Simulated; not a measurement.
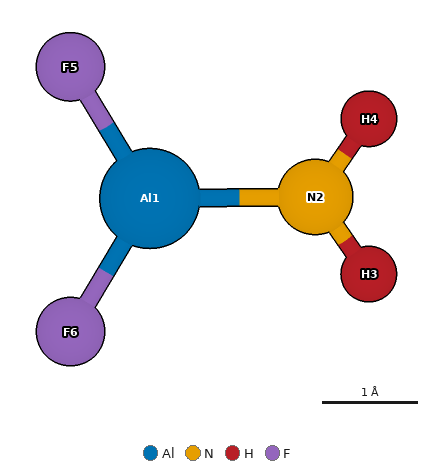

*The structure as given in the input (ball-and-stick view, seen on its broad side; atoms are numbered from 1 in the order of the input). Sticks mark near contacts.*

## AlNH$_{2}$F$_{2}$: molecular dynamics (part 1 of 2)

System: AlNH$_{2}$F$_{2}$.
Method: RHF/6-31G*.

It belongs to a series of runs on one base structure; here: dynamics from the start. Figures and captions count atoms from 1; the log counts them from 0 in places.

**Output**
```
Engine: dft, aarch64-unknown-linux-gnu
Functional definition: HF
  exchange = exact_x
  correlation = 0
664 factors; integrals over basis functions are off by at most 4.0e-4 eV
mean field evaluation 1: about -13509.2087 eV, gradient 4.5e1 eV
mean field evaluation 2: about -13509.2408 eV, gradient 4.6e1 eV
mean field evaluation 4: about -13512.8124 eV, gradient 1.9e0 eV
mean field evaluation 8: about -13512.8317 eV, gradient 2.2e-1 eV
mean field -13512.83188722 eV, -496.5874125289 hartree, gradient 1.6e-5 eV, S^2 0.000000; 0 other end points of the search recorded, 0 dependent functions left out
the calculation of the forces begins
reference -13512.83188722 eV, -496.5874125289 hartree; 20, 20 occupied and 48, 48 virtual orbitals, 664 factors
md step     0: t =     0.00 fs  T =    50.0 K  F+E_penalty+E_count = -13512.83188722 eV  E_kin = 0.025852 eV  conserved = -13512.80603522 eV  (33 SCF iters)
these checks for a lower state are left out or cut short: starts, cluster_reference, orbital_swaps, neighbouring_geometries, increment
664 factors; integrals over basis functions are off by at most 4.0e-4 eV
mean field evaluation 16: about -13512.8317 eV, gradient 4.5e-5 eV
mean field -13512.83171498 eV, -496.5874061994 hartree, gradient 1.8e-5 eV, S^2 0.000000; 0 other end points of the search recorded, 0 dependent functions left out
the calculation of the forces begins
reference -13512.83171498 eV, -496.5874061994 hartree; 20, 20 occupied and 48, 48 virtual orbitals, 664 factors
md step     1: t =     0.25 fs  T =    49.7 K  F+E_penalty+E_count = -13512.83171498 eV  E_kin = 0.025681 eV  conserved = -13512.80603443 eV  (23 SCF iters)
[... from here on the SCF iterations and repeated set-up lines of each step are left out, up to the last step ...]
md step     2: t =     0.50 fs  T =    48.8 K  F+E_penalty+E_count = -13512.83126665 eV  E_kin = 0.025234 eV  conserved = -13512.80603243 eV  (24 SCF iters)
md step     3: t =     0.75 fs  T =    47.5 K  F+E_penalty+E_count = -13512.83057387 eV  E_kin = 0.024545 eV  conserved = -13512.80602943 eV  (24 SCF iters)
md step     4: t =     1.00 fs  T =    45.8 K  F+E_penalty+E_count = -13512.82968422 eV  E_kin = 0.023659 eV  conserved = -13512.80602573 eV  (23 SCF iters)
md step     5: t =     1.25 fs  T =    43.8 K  F+E_penalty+E_count = -13512.82865617 eV  E_kin = 0.022637 eV  conserved = -13512.80602175 eV  (23 SCF iters)
md step     6: t =     1.50 fs  T =    41.7 K  F+E_penalty+E_count = -13512.82755268 eV  E_kin = 0.021539 eV  conserved = -13512.80601792 eV  (24 SCF iters)
md step     7: t =     1.75 fs  T =    39.5 K  F+E_penalty+E_count = -13512.82643437 eV  E_kin = 0.020427 eV  conserved = -13512.80601462 eV  (24 SCF iters)
md step     8: t =     2.00 fs  T =    37.4 K  F+E_penalty+E_count = -13512.82535333 eV  E_kin = 0.019353 eV  conserved = -13512.80601218 eV  (22 SCF iters)
md step     9: t =     2.25 fs  T =    35.5 K  F+E_penalty+E_count = -13512.82434832 eV  E_kin = 0.018354 eV  conserved = -13512.80601076 eV  (22 SCF iters)
md step    10: t =     2.50 fs  T =    33.8 K  F+E_penalty+E_count = -13512.82344199 eV  E_kin = 0.017455 eV  conserved = -13512.80601037 eV  (22 SCF iters)
md step    11: t =     2.75 fs  T =    32.2 K  F+E_penalty+E_count = -13512.82264076 eV  E_kin = 0.016662 eV  conserved = -13512.80601091 eV  (22 SCF iters)
md step    12: t =     3.00 fs  T =    30.9 K  F+E_penalty+E_count = -13512.82193669 eV  E_kin = 0.015966 eV  conserved = -13512.80601205 eV  (23 SCF iters)
md step    13: t =     3.25 fs  T =    29.7 K  F+E_penalty+E_count = -13512.82131187 eV  E_kin = 0.015351 eV  conserved = -13512.80601349 eV  (24 SCF iters)
md step    14: t =     3.50 fs  T =    28.6 K  F+E_penalty+E_count = -13512.82074351 eV  E_kin = 0.014794 eV  conserved = -13512.80601487 eV  (24 SCF iters)
md step    15: t =     3.75 fs  T =    27.6 K  F+E_penalty+E_count = -13512.82020966 eV  E_kin = 0.014273 eV  conserved = -13512.80601586 eV  (24 SCF iters)
md step    16: t =     4.00 fs  T =    26.6 K  F+E_penalty+E_count = -13512.81969428 eV  E_kin = 0.013773 eV  conserved = -13512.80601624 eV  (24 SCF iters)
md step    17: t =     4.25 fs  T =    25.7 K  F+E_penalty+E_count = -13512.81919101 eV  E_kin = 0.013287 eV  conserved = -13512.80601583 eV  (24 SCF iters)
md step    18: t =     4.50 fs  T =    24.8 K  F+E_penalty+E_count = -13512.81870532 eV  E_kin = 0.012821 eV  conserved = -13512.80601470 eV  (24 SCF iters)
md step    19: t =     4.75 fs  T =    24.0 K  F+E_penalty+E_count = -13512.81825437 eV  E_kin = 0.012391 eV  conserved = -13512.80601297 eV  (23 SCF iters)
md step    20: t =     5.00 fs  T =    23.3 K  F+E_penalty+E_count = -13512.81786518 eV  E_kin = 0.012025 eV  conserved = -13512.80601083 eV  (23 SCF iters)
md step    21: t =     5.25 fs  T =    22.7 K  F+E_penalty+E_count = -13512.81757128 eV  E_kin = 0.011756 eV  conserved = -13512.80600857 eV  (23 SCF iters)
md step    22: t =     5.50 fs  T =    22.5 K  F+E_penalty+E_count = -13512.81740818 eV  E_kin = 0.011619 eV  conserved = -13512.80600651 eV  (22 SCF iters)
md step    23: t =     5.75 fs  T =    22.5 K  F+E_penalty+E_count = -13512.81740840 eV  E_kin = 0.011647 eV  conserved = -13512.80600494 eV  (19 SCF iters)
md step    24: t =     6.00 fs  T =    22.9 K  F+E_penalty+E_count = -13512.81759676 eV  E_kin = 0.011865 eV  conserved = -13512.80600413 eV  (20 SCF iters)
md step    25: t =     6.25 fs  T =    23.8 K  F+E_penalty+E_count = -13512.81798626 eV  E_kin = 0.012285 eV  conserved = -13512.80600425 eV  (20 SCF iters)
md step    26: t =     6.50 fs  T =    25.0 K  F+E_penalty+E_count = -13512.81857519 eV  E_kin = 0.012908 eV  conserved = -13512.80600539 eV  (19 SCF iters)
md step    27: t =     6.75 fs  T =    26.5 K  F+E_penalty+E_count = -13512.81934574 eV  E_kin = 0.013715 eV  conserved = -13512.80600751 eV  (21 SCF iters)
md step    28: t =     7.00 fs  T =    28.4 K  F+E_penalty+E_count = -13512.82026426 eV  E_kin = 0.014673 eV  conserved = -13512.80601050 eV  (34 SCF iters)
md step    29: t =     7.25 fs  T =    30.4 K  F+E_penalty+E_count = -13512.82128315 eV  E_kin = 0.015737 eV  conserved = -13512.80601412 eV  (23 SCF iters)
md step    30: t =     7.50 fs  T =    32.6 K  F+E_penalty+E_count = -13512.82234447 eV  E_kin = 0.016848 eV  conserved = -13512.80601811 eV  (23 SCF iters)
md step    31: t =     7.75 fs  T =    34.7 K  F+E_penalty+E_count = -13512.82338446 eV  E_kin = 0.017944 eV  conserved = -13512.80602210 eV  (23 SCF iters)
md step    32: t =     8.00 fs  T =    36.7 K  F+E_penalty+E_count = -13512.82433911 eV  E_kin = 0.018959 eV  conserved = -13512.80602573 eV  (23 SCF iters)
md step    33: t =     8.25 fs  T =    38.4 K  F+E_penalty+E_count = -13512.82514982 eV  E_kin = 0.019837 eV  conserved = -13512.80602868 eV  (23 SCF iters)
md step    34: t =     8.50 fs  T =    39.7 K  F+E_penalty+E_count = -13512.82576872 eV  E_kin = 0.020527 eV  conserved = -13512.80603068 eV  (23 SCF iters)
md step    35: t =     8.75 fs  T =    40.6 K  F+E_penalty+E_count = -13512.82616286 eV  E_kin = 0.020998 eV  conserved = -13512.80603156 eV  (23 SCF iters)
md step    36: t =     9.00 fs  T =    41.1 K  F+E_penalty+E_count = -13512.82631700 eV  E_kin = 0.021232 eV  conserved = -13512.80603127 eV  (23 SCF iters)
md step    37: t =     9.25 fs  T =    41.1 K  F+E_penalty+E_count = -13512.82623426 eV  E_kin = 0.021233 eV  conserved = -13512.80602991 eV  (24 SCF iters)
md step    38: t =     9.50 fs  T =    40.7 K  F+E_penalty+E_count = -13512.82593484 eV  E_kin = 0.021018 eV  conserved = -13512.80602769 eV  (23 SCF iters)
md step    39: t =     9.75 fs  T =    39.9 K  F+E_penalty+E_count = -13512.82545255 eV  E_kin = 0.020621 eV  conserved = -13512.80602493 eV  (23 SCF iters)
md step    40: t =    10.00 fs  T =    38.8 K  F+E_penalty+E_count = -13512.82482998 eV  E_kin = 0.020083 eV  conserved = -13512.80602200 eV  (24 SCF iters)
md step    41: t =    10.25 fs  T =    37.6 K  F+E_penalty+E_count = -13512.82411258 eV  E_kin = 0.019449 eV  conserved = -13512.80601926 eV  (23 SCF iters)
md step    42: t =    10.50 fs  T =    36.3 K  F+E_penalty+E_count = -13512.82334285 eV  E_kin = 0.018761 eV  conserved = -13512.80601705 eV  (23 SCF iters)
md step    43: t =    10.75 fs  T =    34.9 K  F+E_penalty+E_count = -13512.82255526 eV  E_kin = 0.018053 eV  conserved = -13512.80601557 eV  (22 SCF iters)
md step    44: t =    11.00 fs  T =    33.6 K  F+E_penalty+E_count = -13512.82177277 eV  E_kin = 0.017349 eV  conserved = -13512.80601491 eV  (21 SCF iters)
md step    45: t =    11.25 fs  T =    32.2 K  F+E_penalty+E_count = -13512.82100546 eV  E_kin = 0.016657 eV  conserved = -13512.80601502 eV  (22 SCF iters)
md step    46: t =    11.50 fs  T =    30.9 K  F+E_penalty+E_count = -13512.82025140 eV  E_kin = 0.015977 eV  conserved = -13512.80601569 eV  (23 SCF iters)
md step    47: t =    11.75 fs  T =    29.6 K  F+E_penalty+E_count = -13512.81949952 eV  E_kin = 0.015297 eV  conserved = -13512.80601666 eV  (24 SCF iters)
md step    48: t =    12.00 fs  T =    28.2 K  F+E_penalty+E_count = -13512.81873402 eV  E_kin = 0.014602 eV  conserved = -13512.80601759 eV  (24 SCF iters)
md step    49: t =    12.25 fs  T =    26.8 K  F+E_penalty+E_count = -13512.81793943 eV  E_kin = 0.013878 eV  conserved = -13512.80601818 eV  (23 SCF iters)
md step    50: t =    12.50 fs  T =    25.4 K  F+E_penalty+E_count = -13512.81710566 eV  E_kin = 0.013112 eV  conserved = -13512.80601815 eV  (23 SCF iters)
md step    51: t =    12.75 fs  T =    23.8 K  F+E_penalty+E_count = -13512.81623202 eV  E_kin = 0.012306 eV  conserved = -13512.80601737 eV  (23 SCF iters)
md step    52: t =    13.00 fs  T =    22.2 K  F+E_penalty+E_count = -13512.81532988 eV  E_kin = 0.011470 eV  conserved = -13512.80601578 eV  (23 SCF iters)
md step    53: t =    13.25 fs  T =    20.6 K  F+E_penalty+E_count = -13512.81442335 eV  E_kin = 0.010627 eV  conserved = -13512.80601346 eV  (23 SCF iters)
md step    54: t =    13.50 fs  T =    19.0 K  F+E_penalty+E_count = -13512.81354817 eV  E_kin = 0.009814 eV  conserved = -13512.80601061 eV  (24 SCF iters)
md step    55: t =    13.75 fs  T =    17.5 K  F+E_penalty+E_count = -13512.81274880 eV  E_kin = 0.009074 eV  conserved = -13512.80600750 eV  (23 SCF iters)
md step    56: t =    14.00 fs  T =    16.4 K  F+E_penalty+E_count = -13512.81207421 eV  E_kin = 0.008457 eV  conserved = -13512.80600444 eV  (22 SCF iters)
md step    57: t =    14.25 fs  T =    15.5 K  F+E_penalty+E_count = -13512.81157289 eV  E_kin = 0.008010 eV  conserved = -13512.80600175 eV  (22 SCF iters)
md step    58: t =    14.50 fs  T =    15.0 K  F+E_penalty+E_count = -13512.81128770 eV  E_kin = 0.007779 eV  conserved = -13512.80599975 eV  (33 SCF iters)
md step    59: t =    14.75 fs  T =    15.1 K  F+E_penalty+E_count = -13512.81125097 eV  E_kin = 0.007796 eV  conserved = -13512.80599867 eV  (19 SCF iters)
md step    60: t =    15.00 fs  T =    15.6 K  F+E_penalty+E_count = -13512.81148055 eV  E_kin = 0.008082 eV  conserved = -13512.80599867 eV  (20 SCF iters)
md step    61: t =    15.25 fs  T =    16.7 K  F+E_penalty+E_count = -13512.81197719 eV  E_kin = 0.008638 eV  conserved = -13512.80599983 eV  (20 SCF iters)
md step    62: t =    15.50 fs  T =    18.3 K  F+E_penalty+E_count = -13512.81272341 eV  E_kin = 0.009449 eV  conserved = -13512.80600207 eV  (19 SCF iters)
md step    63: t =    15.75 fs  T =    20.3 K  F+E_penalty+E_count = -13512.81368415 eV  E_kin = 0.010483 eV  conserved = -13512.80600527 eV  (19 SCF iters)
md step    64: t =    16.00 fs  T =    22.6 K  F+E_penalty+E_count = -13512.81480903 eV  E_kin = 0.011691 eV  conserved = -13512.80600915 eV  (23 SCF iters)
md step    65: t =    16.25 fs  T =    25.2 K  F+E_penalty+E_count = -13512.81603625 eV  E_kin = 0.013012 eV  conserved = -13512.80601341 eV  (24 SCF iters)
md step    66: t =    16.50 fs  T =    27.8 K  F+E_penalty+E_count = -13512.81729759 eV  E_kin = 0.014381 eV  conserved = -13512.80601767 eV  (24 SCF iters)
md step    67: t =    16.75 fs  T =    30.4 K  F+E_penalty+E_count = -13512.81852417 eV  E_kin = 0.015729 eV  conserved = -13512.80602158 eV  (24 SCF iters)
md step    68: t =    17.00 fs  T =    32.9 K  F+E_penalty+E_count = -13512.81965235 eV  E_kin = 0.016992 eV  conserved = -13512.80602477 eV  (24 SCF iters)
md step    69: t =    17.25 fs  T =    35.0 K  F+E_penalty+E_count = -13512.82062915 eV  E_kin = 0.018116 eV  conserved = -13512.80602701 eV  (23 SCF iters)
md step    70: t =    17.50 fs  T =    36.9 K  F+E_penalty+E_count = -13512.82141646 eV  E_kin = 0.019062 eV  conserved = -13512.80602812 eV  (23 SCF iters)
md step    71: t =    17.75 fs  T =    38.3 K  F+E_penalty+E_count = -13512.82199365 eV  E_kin = 0.019808 eV  conserved = -13512.80602809 eV  (24 SCF iters)
md step    72: t =    18.00 fs  T =    39.4 K  F+E_penalty+E_count = -13512.82235796 eV  E_kin = 0.020350 eV  conserved = -13512.80602704 eV  (23 SCF iters)
md step    73: t =    18.25 fs  T =    40.0 K  F+E_penalty+E_count = -13512.82252275 eV  E_kin = 0.020698 eV  conserved = -13512.80602522 eV  (23 SCF iters)
md step    74: t =    18.50 fs  T =    40.4 K  F+E_penalty+E_count = -13512.82251370 eV  E_kin = 0.020876 eV  conserved = -13512.80602296 eV  (23 SCF iters)
md step    75: t =    18.75 fs  T =    40.5 K  F+E_penalty+E_count = -13512.82236344 eV  E_kin = 0.020916 eV  conserved = -13512.80602067 eV  (23 SCF iters)
md step    76: t =    19.00 fs  T =    40.3 K  F+E_penalty+E_count = -13512.82210548 eV  E_kin = 0.020848 eV  conserved = -13512.80601871 eV  (24 SCF iters)
md step    77: t =    19.25 fs  T =    40.0 K  F+E_penalty+E_count = -13512.82176828 eV  E_kin = 0.020701 eV  conserved = -13512.80601738 eV  (24 SCF iters)
md step    78: t =    19.50 fs  T =    39.6 K  F+E_penalty+E_count = -13512.82137049 eV  E_kin = 0.020492 eV  conserved = -13512.80601686 eV  (22 SCF iters)
md step    79: t =    19.75 fs  T =    39.1 K  F+E_penalty+E_count = -13512.82091819 eV  E_kin = 0.020227 eV  conserved = -13512.80601716 eV  (23 SCF iters)
md step    80: t =    20.00 fs  T =    38.5 K  F+E_penalty+E_count = -13512.82040440 eV  E_kin = 0.019898 eV  conserved = -13512.80601815 eV  (23 SCF iters)
md step    81: t =    20.25 fs  T =    37.7 K  F+E_penalty+E_count = -13512.81981121 eV  E_kin = 0.019488 eV  conserved = -13512.80601955 eV  (23 SCF iters)
md step    82: t =    20.50 fs  T =    36.7 K  F+E_penalty+E_count = -13512.81911401 eV  E_kin = 0.018970 eV  conserved = -13512.80602102 eV  (23 SCF iters)
md step    83: t =    20.75 fs  T =    35.4 K  F+E_penalty+E_count = -13512.81828704 eV  E_kin = 0.018320 eV  conserved = -13512.80602214 eV  (24 SCF iters)
md step    84: t =    21.00 fs  T =    33.9 K  F+E_penalty+E_count = -13512.81730959 eV  E_kin = 0.017514 eV  conserved = -13512.80602257 eV  (23 SCF iters)
md step    85: t =    21.25 fs  T =    32.0 K  F+E_penalty+E_count = -13512.81617159 eV  E_kin = 0.016542 eV  conserved = -13512.80602205 eV  (23 SCF iters)
md step    86: t =    21.50 fs  T =    29.8 K  F+E_penalty+E_count = -13512.81487789 eV  E_kin = 0.015406 eV  conserved = -13512.80602044 eV  (23 SCF iters)
md step    87: t =    21.75 fs  T =    27.3 K  F+E_penalty+E_count = -13512.81345057 eV  E_kin = 0.014128 eV  conserved = -13512.80601777 eV  (24 SCF iters)
md step    88: t =    22.00 fs  T =    24.7 K  F+E_penalty+E_count = -13512.81192892 eV  E_kin = 0.012746 eV  conserved = -13512.80601417 eV  (33 SCF iters)
md step    89: t =    22.25 fs  T =    21.9 K  F+E_penalty+E_count = -13512.81036732 eV  E_kin = 0.011312 eV  conserved = -13512.80600993 eV  (24 SCF iters)
md step    90: t =    22.50 fs  T =    19.1 K  F+E_penalty+E_count = -13512.80883102 eV  E_kin = 0.009890 eV  conserved = -13512.80600540 eV  (24 SCF iters)
md step    91: t =    22.75 fs  T =    16.5 K  F+E_penalty+E_count = -13512.80739065 eV  E_kin = 0.008552 eV  conserved = -13512.80600097 eV  (24 SCF iters)
md step    92: t =    23.00 fs  T =    14.2 K  F+E_penalty+E_count = -13512.80611599 eV  E_kin = 0.007368 eV  conserved = -13512.80599704 eV  (24 SCF iters)
md step    93: t =    23.25 fs  T =    12.4 K  F+E_penalty+E_count = -13512.80506968 eV  E_kin = 0.006400 eV  conserved = -13512.80599396 eV  (22 SCF iters)
md step    94: t =    23.50 fs  T =    11.0 K  F+E_penalty+E_count = -13512.80430154 eV  E_kin = 0.005703 eV  conserved = -13512.80599200 eV  (19 SCF iters)
md step    95: t =    23.75 fs  T =    10.3 K  F+E_penalty+E_count = -13512.80384417 eV  E_kin = 0.005309 eV  conserved = -13512.80599133 eV  (19 SCF iters)
md step    96: t =    24.00 fs  T =    10.1 K  F+E_penalty+E_count = -13512.80371008 eV  E_kin = 0.005237 eV  conserved = -13512.80599201 eV  (19 SCF iters)
md step    97: t =    24.25 fs  T =    10.6 K  F+E_penalty+E_count = -13512.80389065 eV  E_kin = 0.005480 eV  conserved = -13512.80599391 eV  (19 SCF iters)
md step    98: t =    24.50 fs  T =    11.6 K  F+E_penalty+E_count = -13512.80435738 eV  E_kin = 0.006014 eV  conserved = -13512.80599685 eV  (20 SCF iters)
md step    99: t =    24.75 fs  T =    13.1 K  F+E_penalty+E_count = -13512.80506467 eV  E_kin = 0.006798 eV  conserved = -13512.80600053 eV  (23 SCF iters)
these checks for a lower state are left out or cut short: starts, cluster_reference, orbital_swaps, neighbouring_geometries, increment
664 factors; integrals over basis functions are off by at most 4.1e-4 eV
mean field -13512.80595448 eV, -496.5864595181 hartree, gradient 8.8e-6 eV, S^2 0.000000; 0 other end points of the search recorded, 0 dependent functions left out
the calculation of the forces begins
reference -13512.80595448 eV, -496.5864595181 hartree; 20, 20 occupied and 48, 48 virtual orbitals, 664 factors
664 factors; integrals over basis functions are off by at most 4.1e-4 eV
mean field -13512.80595448 eV, -496.5864595181 hartree, gradient 8.8e-6 eV, S^2 0.000000; 1 other end points of the search recorded, 0 dependent functions left out
the calculation of the forces begins
reference -13512.80595448 eV, -496.5864595181 hartree; 20, 20 occupied and 48, 48 virtual orbitals, 664 factors
md step   100: t =    25.00 fs  T =    15.0 K  F+E_penalty+E_count = -13512.80595448 eV  E_kin = 0.007776 eV  conserved = -13512.80600459 eV  (34 SCF iters)
```

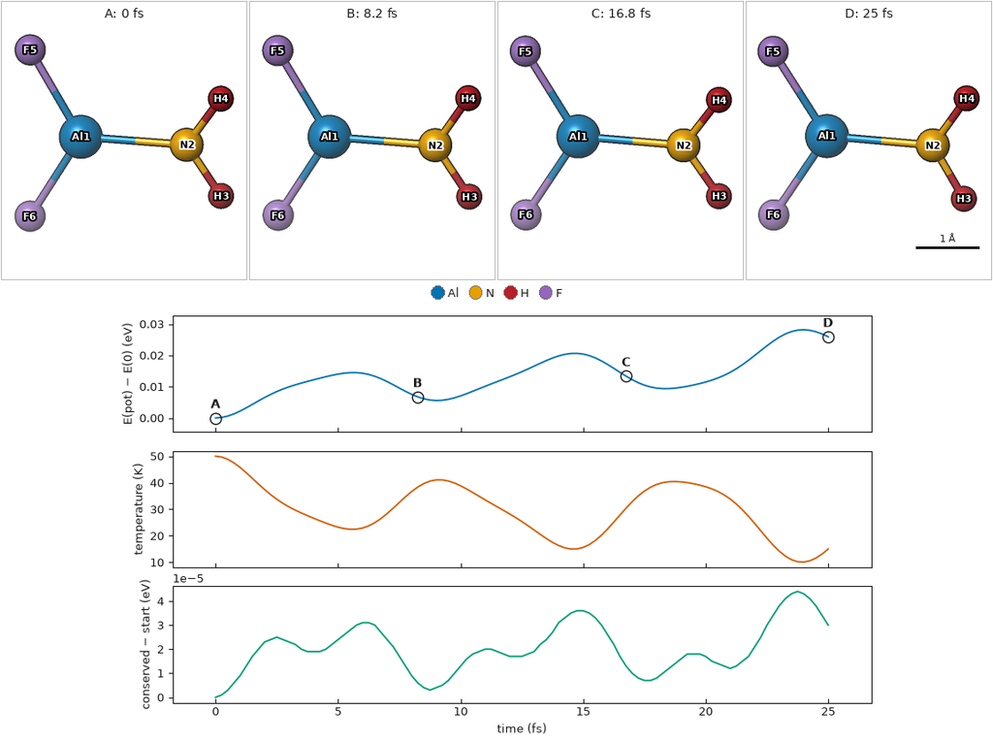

*Frames of the molecular dynamics (ball-and-stick, seen at an oblique angle) above the curves, on which the letters mark them.*

The trajectory kept here has 101 frames over 25 fs. The temperature starts at 50 K, ranges from 10 to 50 K and averages 25 K over the second half. The potential energy ends 0.026 eV above its first value. The conserved quantity stays within 4.4e-05 eV. After an unweighted best fit of the last frame on the first, the root-mean-square displacement is 0.03 Å.

```
Total energy: -13512.80595448 eV, -496.5864595181 hartree
Atom 0 at     0.009776    -0.016546     0.089209 Å, force    -0.368156     0.137466    -0.206596 eV/Å
Atom 1 at    -0.009182     0.006668     1.846161 Å, force     0.175142    -0.031707    -0.523331 eV/Å
Atom 2 at    -0.861563    -0.034692     2.365765 Å, force     0.280319     0.008974     0.261152 eV/Å
Atom 3 at     0.820240     0.069522     2.405604 Å, force    -0.432641    -0.025711     0.123789 eV/Å
Atom 4 at     1.368627     0.115824    -0.797072 Å, force     0.214608    -0.042204     0.085150 eV/Å
Atom 5 at    -1.373548    -0.099089    -0.786979 Å, force     0.130728    -0.046818     0.259836 eV/Å
Dipole moment:     0.017977    -0.031987     0.588912 e Å
```

Run time: the run behind this (6 atoms in its input) took 57 s (wall time) on one thread of Arm Neoverse V2, with a peak memory of 0.1 GiB. The command was `dft run input.yaml --threads 1 --pin off --max-ram 2048MiB --backend cpu --events-out ev --progress --plain --runs-dir out`. The host was shared, so the time is rough. The program was a development build.
